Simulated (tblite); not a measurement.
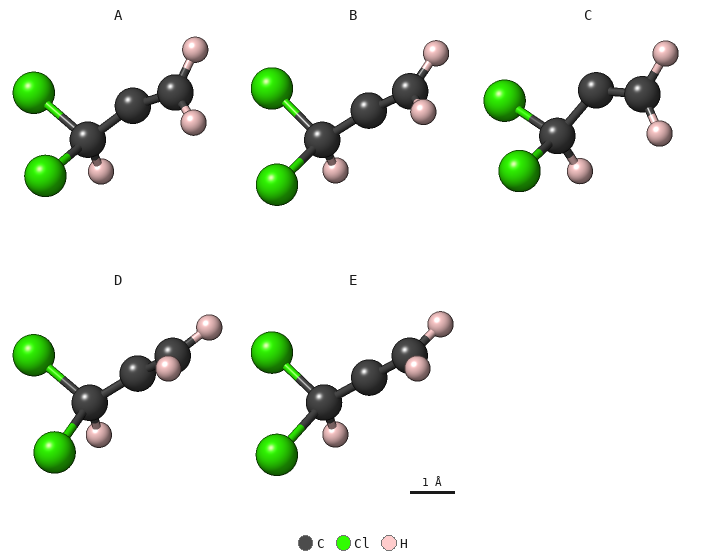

5 geometries from one relaxation of C3H3Cl2 (multiplicity 2), in shuffled order. A ball-and-stick model, seen at a tilt.

These are results of tblite, GFN2-xTB geometry optimisation, gas phase, not measurements. 

Q: Put them in the order of the run, from the start to the converged end.

A: C, A, B, E, D. They are steps 0, 21, 34, 43, 65, at +7.33 kcal/mol, +2.18 kcal/mol, +1.40 kcal/mol, +0.90 kcal/mol relative to the last. An H atom moves most after the best rigid fit: 1.08 Å. Largest moves by element: H 1.08 Å, C 0.50 Å, Cl 0.45 Å. Some distances before and after: C–Cl 1.783 → 1.960 Å, C–C 1.446 → 1.387 Å, C–Cl 1.805 → 1.767 Å, C–C 1.317 → 1.287 Å. Bond angles that change, for instance: C–C–C 129.2° → 156.1°, C–C–Cl 106.0° → 113.1°, C–C–H 117.1° → 122.3°. Groups turn about C–C by about 70°. Over 65 geometry steps the energy falls by 7.33 kcal/mol.

Time and hardware: the GFN2-xTB geometry optimisation behind this (8 atoms in its input) took 0.47 s of wall time on one thread of Arm Neoverse N1, with a peak memory of 0.18 GiB. The host was shared with other jobs.
